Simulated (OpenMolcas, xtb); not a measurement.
## A ladder of methods for C3HF3 (3,3,3-trifluoroprop-1-yne)

C3HF3: 7 atoms, total charge 0, spin state singlet. As SMILES, `C#CC(F)(F)F`. The coordinates come from a PBE0-D4/def2-TZVP relaxation.

Quantity: the dipole moment, in D. The values are calculated.

```csv
level,kind,program,value (D),CPU time
GFN1-xTB,semi-empirical,xtb,2.90,—
HF/cc-pVDZ,Hartree–Fock,OpenMolcas,2.65,6.3 s
SVWN5/cc-pVDZ,LDA,OpenMolcas,2.01,17 s
revPBE/cc-pVDZ,GGA,OpenMolcas,1.89,24 s
TPSS/cc-pVDZ,meta-GGA,OpenMolcas,2.01,29 s
r2SCAN/cc-pVDZ,meta-GGA,OpenMolcas,2.10,29 s
BHLYP/cc-pVDZ,global hybrid,OpenMolcas,2.40,20 s
```

The values span 1.89 to 2.90 D. CPU times are rough (shared hosts): they show what a rung costs within a factor of a few.

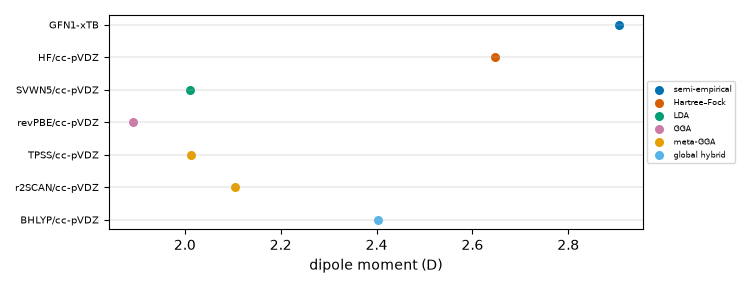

The values of the table, level by level.

Hardware used for the timed runs behind this: one thread of Intel Xeon 6975P-C (Granite Rapids). The machines were shared with other jobs.
